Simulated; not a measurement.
AlSnH4O2Cl3: several calculations on one system

**1. Relaxation**

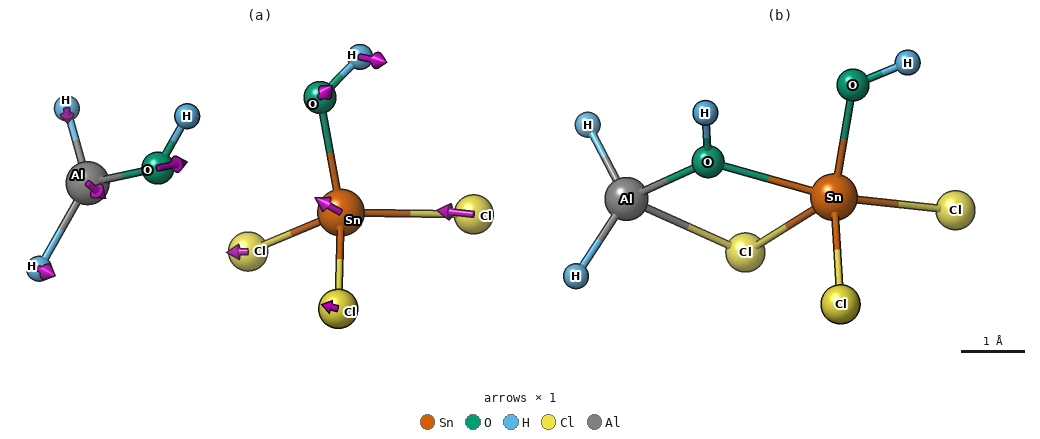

The structure of AlSnH$_{4}$O$_{2}$Cl$_{3}$ before (left) and after (right) a relaxation, at one scale. The purple arrows give the displacements, at their true length.

Style: ball-and-stick. Shown face on.

The run was meant to prepare an end point of a later path (reaction) calculation, from a guessed geometry; whether the relaxed structure still is that end point isn't judged here.

Theory: RHF/def2-SVP. Settings: no spin polarisation; force threshold 0.03 eV/Å; at most 50 steps.

Describe what moved and what it gained.

Answer. The atom that moves furthest after the best rigid fit is a Cl atom (0.65 Å). Largest moves by element: Cl 0.65 Å, H 0.64 Å, O 0.63 Å, Sn 0.51 Å, Al 0.47 Å. Near-neighbour distances that change, for instance: O–Sn 3.149 → 2.126 Å, Al–Cl 3.101 → 2.392 Å, Al–Sn 4.084 → 3.391 Å, H–Sn 3.106 → 2.633 Å. New bonds form, among them: Al–Cl (3.10 → 2.39 Å), O–Sn (3.15 → 2.13 Å). Among the angles between lasting bonds that change: O–Sn–Cl 110.6° → 132.7°, Cl–Sn–Cl 105.8° → 90.7°, O–Al–H 119.4° → 111.4°. Among other motions, torsion angles change about Al–O by about 55°, O–Sn by about 20°. The energy falls by 0.652 eV in 10 geometry steps. Largest force component: 1 eV/Å at the start, 0.03 eV/Å at the end. The run took 39 s on 4 threads of Intel(R) Xeon(R) Platinum 8259CL CPU @ 2.50GHz (Skylake/Cascade Lake), with other jobs on the host, peak memory 0.48 GiB.

Limits of the set-up: the start holds two separate molecules, 2.2 Å apart at their closest, whose relative position is a soft coordinate and is computed without a dispersion correction; Hartree-Fock leaves out electron correlation.

**2. Relaxation**

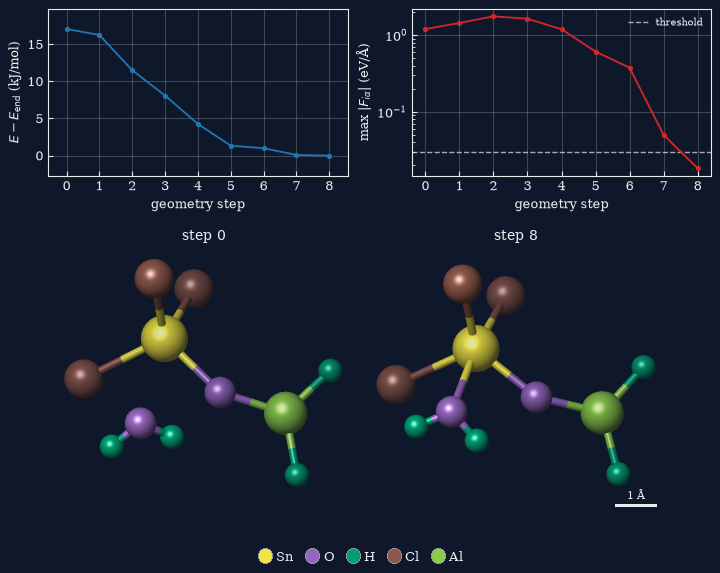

First and last geometry of a relaxation of AlSnH4O2Cl3, with the history of the run. A ball-and-stick model, seen at a tilt.

The run was meant to prepare an end point of a later path (reaction) calculation, from a guessed geometry; whether the relaxed structure still is that end point isn't judged here.

The calculation used an electronic-structure code, RHF/def2-SVP. Set-up: no spin polarisation; force threshold 0.03 eV/Å; at most 50 steps.

Read the history and describe the run.

Answer. It converged. The largest move after the best rigid fit is that of an H atom, 0.53 Å. By element the largest moves are H 0.53 Å, O 0.41 Å, Sn 0.32 Å, Cl 0.28 Å, Al 0.15 Å. Near-neighbour distances that change, for instance: O–Sn 3.153 → 2.457 Å, Cl–Sn 2.328 → 2.351 Å, H–O 0.970 → 0.949 Å, Cl–Sn 2.318 → 2.337 Å. New bonds form, among them: O–Sn (3.15 → 2.46 Å). Bond angles that change, for instance: Cl–Sn–O 111.0° → 116.9°, Cl–Sn–O 105.3° → 99.9°, Cl–Sn–Cl 106.0° → 100.7°. After 8 geometry steps the energy has fallen by 17.0 kJ/mol. The largest force component goes from 1.2 to 0.018 eV/Å.

Limits of the set-up: the start holds two separate molecules, 2.2 Å apart at their closest, whose relative position is a soft coordinate and is computed without a dispersion correction; Hartree-Fock leaves out electron correlation.

**3. Path**

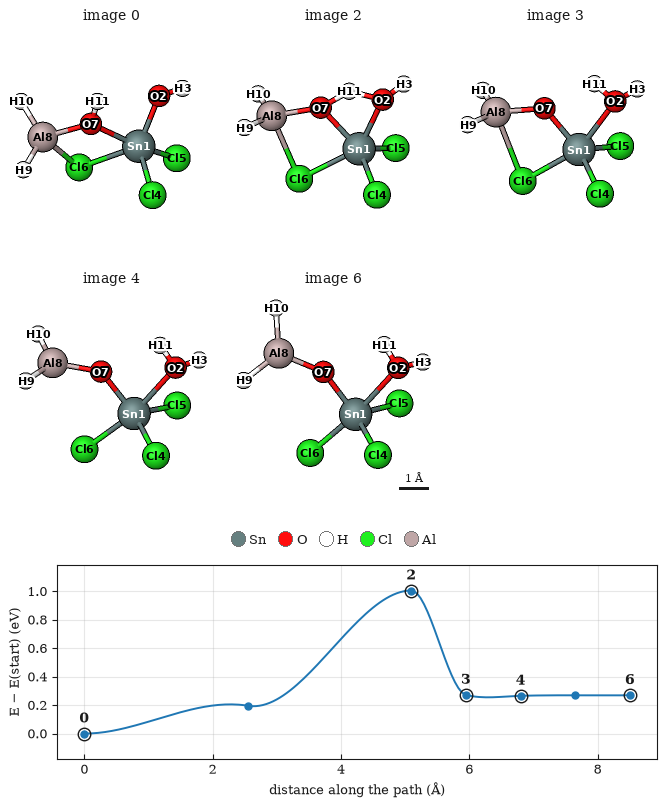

A search for the minimum-energy path of AlSnH4O2Cl3 by the nudged elastic band. Images are numbered from 0 (start) to 6 (end). Style: ball-and-stick. Shown at a tilt.

These are results of an electronic-structure code, RHF/def2-SVP, not measurements. Settings: 5 movable images; climbing image; force threshold 0.03 eV/Å; iteration limit 60; starting path through a guess of the saddle point.

Question: What happens along the path, and what is the barrier?

Answer: Breaking: Cl6–Al8 (2.39 → 2.54 at the top → 4.09 Å), O7–H11 (0.95 → 1.20 at the top → 2.40 Å). Forming: O2–H11 (2.41 → 1.21 at the top → 0.95 Å). The energy climbs by 1.01 eV to image 2 and then falls by 0.74 eV, so the end point sits at +0.27 eV. The band converged in 54 iterations. The largest component of the band force went from 15 to 0.03 eV/Å. The climbing image converged on the top of the path. Its vibrational analysis gives one imaginary mode (1667i cm⁻¹), as a transition state must have.

Limits of the set-up: Hartree-Fock leaves out electron correlation.

The run took 13 min on 4 threads of Intel(R) Xeon(R) Platinum 8259CL CPU @ 2.50GHz (Skylake/Cascade Lake), on a shared host, peak memory 0.49 GiB.
